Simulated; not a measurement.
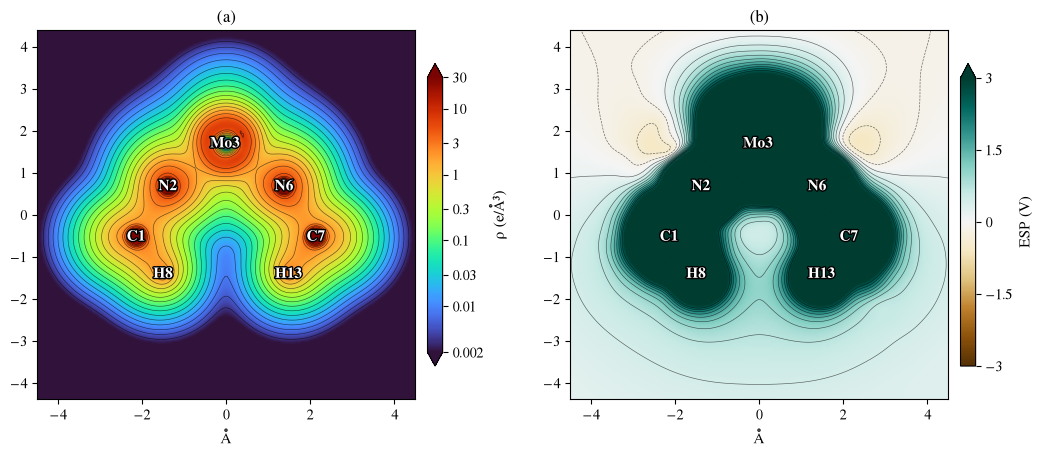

Figure. C₂H₆F₂MoN₂ (SMILES C[N]=[Mo]([F])([F])=[N]C). (a) electron density; (b) molecular electrostatic potential on the plane of atoms N6, C7 and H13.

Geometry: PBE0-D4/def2-TZVP; core potentials replace the inner electrons of Mo.

Theory: RKS PBE0-D4/def2-TZVPP.

```xyz
13

C     0.8380    0.3388    2.0612
N     0.3714    1.0689    0.9376
Mo   -0.2704    1.3536   -0.6279
F    -1.9243    2.2028   -0.4259
F     1.0364    2.2363   -1.6333
N    -0.5481   -0.1772   -1.3513
C    -0.5851   -1.5896   -1.4811
H     0.7812   -0.7419    1.8944
H     0.2386    0.5857    2.9432
H     1.8789    0.6029    2.2731
H     0.0287   -1.9036   -2.3314
H    -1.6122   -1.9220   -1.6626
H    -0.2126   -2.0893   -0.5808
```

**What do the fields say about this system?**

The plane passes through C, N, Mo and H nuclei. C–N (1.42 Å): the density is about 2 e/Å³ at the midpoint. Mo–N (1.72 Å): the density is about 1.8 e/Å³ at the midpoint. C–H (1.09 Å): ρ at the midpoint is about 2 e/Å³. Outside the dense part of the molecule the potential is most negative (−0.6 V) near N2 and N6.

The PBE0-D4/def2-TZVPP single point behind this (13 atoms in its input) took 11 s of wall time on one NVIDIA H100 GPU, with 2 threads of AMD EPYC 7R13. The host and GPU were shared with other jobs. The program was a development build.
